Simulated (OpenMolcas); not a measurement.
# C2F6 (hexafluoroethane), step by step, part 2 of 3

OpenMolcas 26.06. The steps go on from the part before.

**5. The energy along one coordinate at SC-NEVPT2(2,2)/ANO-R1 (sfX2C, RICD fitting, pt2 variant SC-NEVPT2) (run 4)**

Input file step4.input:

```
* C2F6 NEVPT2
>>> EXPORT MOLCAS_PRINT=2
>>> COPY $CurrDir/step2.RasOrb $Project.RasOrb
>>> ForEach K in (1, 2, 3, 4, 5, 6, 7, 8, 9)
&GATEWAY
Coord
$CurrDir/point$K.xyz
Basis
ANO-R1
Group
NoSym
RICD
&SEWARD
&RASSCF
FileOrb
$Project.RasOrb
Spin
1
Nactel
2 0 0
Inactive
32
Ras2
2
OrbListing
Nothing
OrbAppear
Compact
&CASPT2
SC-NEVPT2
Frozen
8
>>> EndDo
```

Command:

```console
$ export MOLCAS_MEM=1860
$ pymolcas step4.input > step4.log
```

Standard output:

```text
--- Start Module: gateway ---

                                              &GATEWAY

                       available to each process: 1.9 GB of memory, 1 thread

++    Symmetry information:
      ---------------------

                    Character Table for C1

                             E
                    a        1  x, y, xy, Rz, z, xz, Ry, yz, Rx, I
--

++    Basis set information:
      ----------------------

      Basis set label: F.ANO-R...3S2P1D.

      Electronic valence basis set:
      ------------------
      Associated Effective Charge   9.000000 au
      Associated Actual Charge      9.000000 au
      Nuclear Model: Finite nucleus - Gaussian distribution
        Gaussian exponent, Xi/bohr**(-2):  5.35469E+08

      Shell  nPrim  nBasis  Cartesian Spherical Contaminant
         s      13       3        X
         p       8       2        X
         d       4       1                 X

      Basis set label: C.ANO-R...3S2P1D.

      Electronic valence basis set:
      ------------------
      Associated Effective Charge   6.000000 au
      Associated Actual Charge      6.000000 au
      Nuclear Model: Finite nucleus - Gaussian distribution
        Gaussian exponent, Xi/bohr**(-2):  6.80775E+08

      Shell  nPrim  nBasis  Cartesian Spherical Contaminant
         s      12       3        X
         p       7       2        X
         d       3       1                 X

      Basis set label: F.ANO-R...3S2P1D.

      Electronic valence basis set:
      ------------------
      Associated Effective Charge   9.000000 au
      Associated Actual Charge      9.000000 au
      Nuclear Model: Finite nucleus - Gaussian distribution
        Gaussian exponent, Xi/bohr**(-2):  5.35469E+08

      Shell  nPrim  nBasis  Cartesian Spherical Contaminant
         s      13       3        X
         p       8       2        X
         d       4       1                 X

      Basis set label: C.ANO-R...3S2P1D.

      Electronic valence basis set:
      ------------------
      Associated Effective Charge   6.000000 au
      Associated Actual Charge      6.000000 au
      Nuclear Model: Finite nucleus - Gaussian distribution
        Gaussian exponent, Xi/bohr**(-2):  6.80775E+08

      Shell  nPrim  nBasis  Cartesian Spherical Contaminant
         s      12       3        X
         p       7       2        X
         d       3       1                 X

      Basis set label: F.ANO-R...3S2P1D.

      Electronic valence basis set:
      ------------------
      Associated Effective Charge   9.000000 au
      Associated Actual Charge      9.000000 au
      Nuclear Model: Finite nucleus - Gaussian distribution
        Gaussian exponent, Xi/bohr**(-2):  5.35469E+08

      Shell  nPrim  nBasis  Cartesian Spherical Contaminant
         s      13       3        X
         p       8       2        X
         d       4       1                 X
--

++    Molecular structure info:
      -------------------------

                    ************************************************
                    **** Cartesian Coordinates / bohr, angstrom ****
                    ************************************************

     Center  Label                x              y              z                     x              y              z
        1      F1               1.937738      -1.380224       1.949623              1.025407      -0.730383       1.031696
        2      C2               1.252227      -0.750788      -0.103765              0.662650      -0.397300      -0.054910
        3      F3               3.016135       0.682720      -1.154471              1.596070       0.361280      -0.610920
[... 4 lines of this table left out ...]
        8      F8              -3.013168      -0.678884       1.164657             -1.594500      -0.359250       0.616310

                    ***************************************
                    *    InterNuclear Distances / bohr    *
                    ***************************************

               1 F1            2 C2            3 F3            4 F4            5 C5            6 F6
    1 F1       0.000000
    2 C2       2.254444        0.000000
    3 F3       3.879959        2.504057        0.000000
    4 F4       3.879915        2.503996        4.080619        0.000000
    5 C5       4.257279        2.927472        4.450497        4.450599        0.000000
    6 F6       5.069591        4.450487        5.185173        6.601868        2.504041        0.000000
    7 F7       6.375891        4.450555        5.194148        5.185437        2.504018        4.080629
    8 F8       5.061573        4.450580        6.601880        5.194328        2.504028        4.080606

               7 F7            8 F8
    7 F7       0.000000
    8 F8       4.080595        0.000000

                    *******************************************
                    *    InterNuclear Distances / angstrom    *
                    *******************************************

               1 F1            2 C2            3 F3            4 F4            5 C5            6 F6
    1 F1       0.000000
    2 C2       1.193000        0.000000
    3 F3       2.053186        1.325090        0.000000
    4 F4       2.053163        1.325058        2.159371        0.000000
    5 C5       2.252855        1.549152        2.355102        2.355155        0.000000
    6 F6       2.682712        2.355096        2.743875        3.493558        1.325081        0.000000
    7 F7       3.373976        2.355132        2.748625        2.744015        1.325069        2.159376
    8 F8       2.678469        2.355145        3.493565        2.748720        1.325074        2.159364

[... 158 lines left out ...]
                                         RASSCF iterations: Energy and convergence statistics
[... 22 lines left out ...]
      conf/sym  11     Coeff  Weight
[... 24 lines left out ...]
      Final state energy(ies):
[... 91 lines left out ...]
      Spin density orbitals for root   1 are written to the SPDORB.1 file
[... 93 lines left out ...]
      Reference energy:        -673.1906633231
[... 16 lines left out ...]
      Total energy:            -674.5703952100
[... 329 lines left out ...]
      Convergence after 12 iterations
[... 16 lines left out ...]
      Natural orbitals and occupation numbers for root  1
[... 23 lines left out ...]
::    RASSCF root number  1 Total energy:   -673.20917571
[... 100 lines left out ...]
 ###    WARNING: User changed nr of frozen orbitals.                         ###
[... 84 lines left out ...]
      Total energy:            -674.5899951789
[... 15 lines left out ...]
      Reference weight:           0.77039
[... 335 lines left out ...]
      Note: transformation to natural orbitals
[... 12 lines left out ...]
      *                                                    Final results                                                     *
[... 20 lines left out ...]
      Von Neumann Entropy (Root   1) =  0.12387
[... 144 lines left out ...]
      Imaginary shift                            0.00
[... 40 lines left out ...]
      Reference weight:           0.76866
[... 27 lines left out ...]
::    SC-NEVPT2 Root  1     Total energy:   -674.57705898
[... 322 lines left out ...]
      printout of CI-coefficients larger than  0.05 for root  1
[... 12 lines left out ...]
++    Final optimization conditions:
[... 46 lines left out ...]
      Dipole Moment (debye):
[... 133 lines left out ...]
 Compute H0 matrices for state    1
[... 29 lines left out ...]
  FINAL SC-NEVPT2 RESULT:
[... 253 lines left out ...]
      Nuclear repulsion energy =  442.50316077
[... 90 lines left out ...]
      energy=    -673.110674
[... 15 lines left out ...]
      RASSCF energy for state  1                   -673.11067427
[... 100 lines left out ...]
      Natural orbitals for root   1 are written to the RASORB.1 file
[... 92 lines left out ...]
  FINAL PC-NEVPT2 RESULT:
[... 15 lines left out ...]
      Reference energy:        -673.1106742682
[... 320 lines left out ...]
                                         RASSCF iterations: Energy and convergence statistics
[... 22 lines left out ...]
      conf/sym  11     Coeff  Weight
[... 24 lines left out ...]
      Final state energy(ies):
[... 91 lines left out ...]
      Spin density orbitals for root   1 are written to the SPDORB.1 file
[... 93 lines left out ...]
      Reference energy:        -673.0692414742
[... 16 lines left out ...]
      Total energy:            -674.4156866130
[... 327 lines left out ...]
      Convergence after 16 iterations
[... 16 lines left out ...]
      Natural orbitals and occupation numbers for root  1
[... 23 lines left out ...]
::    RASSCF root number  1 Total energy:   -673.04893557
[... 100 lines left out ...]
 ###    WARNING: User changed nr of frozen orbitals.                         ###
[... 84 lines left out ...]
      Total energy:            -674.3846556619
[... 15 lines left out ...]
      Reference weight:           0.77325
[... 333 lines left out ...]
      Note: transformation to natural orbitals
[... 12 lines left out ...]
      *                                                    Final results                                                     *
[... 20 lines left out ...]
      Von Neumann Entropy (Root   1) =  0.98551
[... 145 lines left out ...]
      Imaginary shift                            0.00
[... 40 lines left out ...]
      Reference weight:           0.77410
[... 27 lines left out ...]
::    SC-NEVPT2 Root  1     Total energy:   -674.37382909
[... 322 lines left out ...]
      printout of CI-coefficients larger than  0.05 for root  1
[... 12 lines left out ...]
++    Final optimization conditions:
[... 46 lines left out ...]
      Dipole Moment (debye):
[... 11 lines left out ...]
      LoProp population analysis for root number:  1
      -----------------------------------------------

++    LoProp analysis:
      ----------------

++    Static properties:
      ------------------

      LoProp Charges per center

                   F1       C2       F3       F4       C5       F6       F7       F8
      Nuclear      9.0000   6.0000   9.0000   9.0000   6.0000   9.0000   9.0000   9.0000
      Electronic  -8.9999  -5.5440  -9.2255  -9.2254  -5.2905  -9.2393  -9.2360  -9.2394

      Total        0.0001   0.4560  -0.2255  -0.2254   0.7095  -0.2393  -0.2360  -0.2394
--

      Natural Bond Order analysis for root number:  1

++    Natural Bond Order analysis
      ---------------------------
      Based on LoProp computed density
      -------------------------------------------------------------------------------------
      Atom A       Atom B       Bond Order
        C2           C5             0.794
      -------------------------------------------------------------------------------------
      NBO located      1.588 electrons involved in    1 bonds.
      NBO located      1.000 non-bonded electrons on atom F1
      NBO located      1.001 non-bonded electrons on atom F1
      NBO located      0.993 non-bonded electrons on atom C2
      NBO located      1.000 non-bonded electrons on atom F3
      NBO located      1.000 non-bonded electrons on atom F4
      NBO located      0.998 non-bonded electrons on atom F4
      NBO located      0.990 non-bonded electrons on atom C5
      NBO located      1.000 non-bonded electrons on atom F6
      NBO located      0.998 non-bonded electrons on atom F6
      NBO located      1.000 non-bonded electrons on atom F7
      NBO located      1.017 non-bonded electrons on atom F7
      NBO located      1.000 non-bonded electrons on atom F8
      The remaining   21.530 electrons are to be considered as diffuse
--

--

      Average orbitals are written to the RASORB file
      Natural orbitals for root   1 are written to the RASORB.1 file
      Spin density orbitals for root   1 are written to the SPDORB.1 file

--- Stop Module: rasscf /rc=_RC_ALL_IS_WELL_ ---
--- Module rasscf spent 9 seconds ---

--- Start Module: caspt2 ---

                                              &CASPT2

                       available to each process: 1.9 GB of memory, 1 thread

 ###############################################################################
 ###    WARNING: User changed nr of frozen orbitals.                         ###
 ###############################################################################

++    Wave function specifications:
      -----------------------------

      Number of closed shell electrons          48
      Number of electrons in active shells       2
      Max number of holes in RAS1 space          0
      Max number of electrons in RAS3 space      0
      Number of inactive orbitals               24
      Number of active orbitals                  2
      Number of secondary orbitals              78
      Spin quantum number                      0.0
      State symmetry                             1
      Number of CSFs                             3
      Number of CASSCF root(s) available         1
      NEVPT2 state passed to geometry opt.       1
      A file JOBMIX will be created
      This is a CASSCF or RASSCF reference function
--

++    Orbital specifications:
      -----------------------

      Symmetry species                           1
                                                 a
      Frozen orbitals                            8
      Inactive orbitals                         24
      Active orbitals                            2
      Secondary orbitals                        78
      Deleted orbitals                           0
      Number of basis functions                112
--

++    NEVPT2 specifications:
      ----------------------

      Type of calculation                        SS-NEVPT2
      Internal contraction for energies          partially and strongly contracted
                                                 (PC-NEVPT2 and SC-NEVPT2)
      Denominator threshold for SC-NEVPT2        1.00E-09
      Fock operator                              state-specific
      0th-order Hamiltonian                      DYALL
      IPEA shift                                 0.00
      Real shift                                 0.00
      Imaginary shift                            0.00
      The input orbitals will be transformed to quasi-canonical
--

--------------------------------------------------------------------------------
 Estimated memory requirements:
  POLY3 :                   250070
  RHS:                     2141864
  SIGMA :                  2098600
  PRPCTL:                        0
 Available workspace:    232480698

++ NEVPT2 computation for group   1

********************************************************************************
 Multi-State initialization phase begins for group   1
--------------------------------------------------------------------------------
********************************************************************************
 Compute H0 matrices for state    1
--------------------------------------------------------------------------------
--------------------------------------------------------------------------------
 H0 matrices have been computed.

********************************************************************************
  NEVPT2 EQUATION SOLUTION
--------------------------------------------------------------------------------

  Total nr of NEVPT2 parameters:
   Before reduction:     2164230
   After  reduction:     2146089

 Variance of |WF0>:       7.0977175776
-----------------------------------------------------------------------------------------------------------------------------

  FINAL PC-NEVPT2 RESULT:

      Reference energy:        -673.0421456586
      E2 (Non-variational):      -1.3293176473
      E2 (Variational):          -1.3293176473
      Total energy:            -674.3714633059
      Residual norm:              0.0000000000
      Reference weight:           0.77444

      Contributions to the PC-NEVPT2 correlation energy
      Active & Virtual Only:         -0.0000040914
      One Inactive Excited:          -0.0819968467
      Two Inactive Excited:          -1.2473167092

  FINAL SC-NEVPT2 RESULT:

      Reference energy:        -673.0421456586
      E2 (Non-variational):      -1.3293177783
      E2 (Variational):          -1.3293177783
      Total energy:            -674.3714634370
      Residual norm:              0.0000000000
      Reference weight:           0.77444

      Contributions to the SC-NEVPT2 correlation energy
      Active & Virtual only:         -0.0000041079
      One Inactive Excited:          -0.0819969322
      Two Inactive Excited:          -1.2473167382

   (Skip denominator check etc. with SC-NEVPT2 wavefunction)

   (Skipping property calculation,
    use PROP keyword to activate)
--

  Total SC-NEVPT2 energies:
::    SC-NEVPT2 Root  1     Total energy:   -674.37146344

  A NEW JOBIPH FILE NAMED 'JOBMIX' IS PREPARED.
********************************************************************************
--- Stop Module: caspt2 /rc=_RC_ALL_IS_WELL_ ---
--- Module caspt2 spent 1 second ---

>>> END FOREACH

.##################.
.# Happy landing! #.
.##################.

    Timing: Wall=95.92 User=89.86 System=5.42
```

Wall time 97 s (1 thread of Intel Xeon 6975P-C (Granite Rapids), shared host); peak memory 0.11 GiB.

The scan, from its lowest point:

```
C2–F1 (Å)  energy (kJ/mol)
    1.193             51.2
    1.325              0.0
    1.458             33.7
    1.656            144.3
    1.921            307.1
    2.253            457.4
    2.650            539.1
    3.180            567.3
    3.975            573.5
```

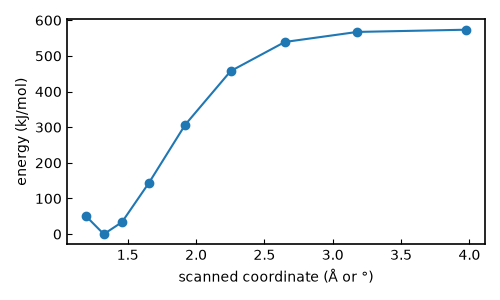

Energy along the scan.

(Part 2 of 3 ends here.)
